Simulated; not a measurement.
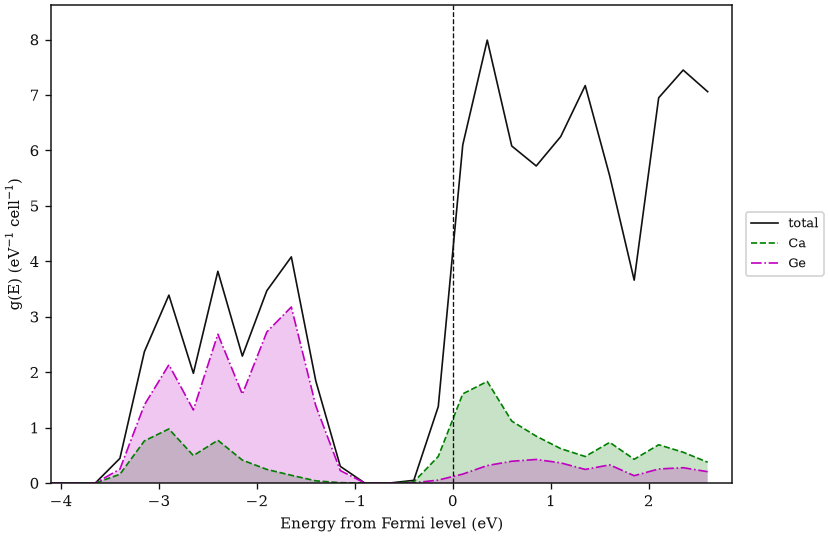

Simulated data, not a measurement (program: the program).

Density of states. Energies are counted from the Fermi level. The partial curves are projected on Löwdin-orthogonalised atomic shells; they sum to less than the total at higher energies, where shells without a projector contribute.

This input was run:

```
crystal:
  lattice:
    - [4.823061, -0.072976, -0.000511]
    - [-0.072976, 4.92694, -0.00227]
    - [-0.000511, -0.00227, 4.810473]
  atoms:
    - { symbol: Ca, position: [0.527871, 0.511493, 0.984874] }
    - { symbol: Ca, position: [0.987937, 0.482635, 0.479832] }
    - { symbol: Ca, position: [0.537434, 0.008958, 0.497274] }
    - { symbol: F, position: [0.507433, 0.479238, 0.48294] }
    - { symbol: Ge, position: [0.990068, 0.981672, 0.988046] }
kpoints:
  mp_grid: { grid: [4, 4, 4], shift: [0.0, 0.5, 0.0] }
magnetization:
  spin_polarized: false
scf:
  occupations: { method: fermi_dirac }
  lower_state_search: "off"
  max_iter: 200
hamiltonian:
  pseudopotentials: { kind: paw }
  xc: blyp
basis:
  ecutwfc: 420
  fft_grid_basis: typed
output:
  forces: true
  stress: true
  eigenvalues: true
  bader: true
  populations: true
  elf: true
  write_potential: true
  volumetric_format: npy
  dos:
    e_range: [-12, 8]
    de: 0.05
    projected: { site_lists: { Ca: [Ca], F: [F], Ge: [Ge] } }
checkpoint:
  read: saved_state
```

### Metal or insulator, and how many states lie at the Fermi level?

It is a metal. The density of states at the Fermi level isn't well fixed here: it changes fast, and within 0.3 eV it runs from 0.58 to 7.6 per eV and cell.

The structure was built from a prototype or by substitution, so it need not be a known phase. The electron count is odd and the run has no spin polarisation, so a magnetic state may lie lower. The atoms aren't at rest in this cell (largest force 1.2 eV/Å), so the relaxed material can differ.

The run behind this (5 atoms in its input) needed 35 s of wall time on 2 threads (processor not recorded). The program was a development build.
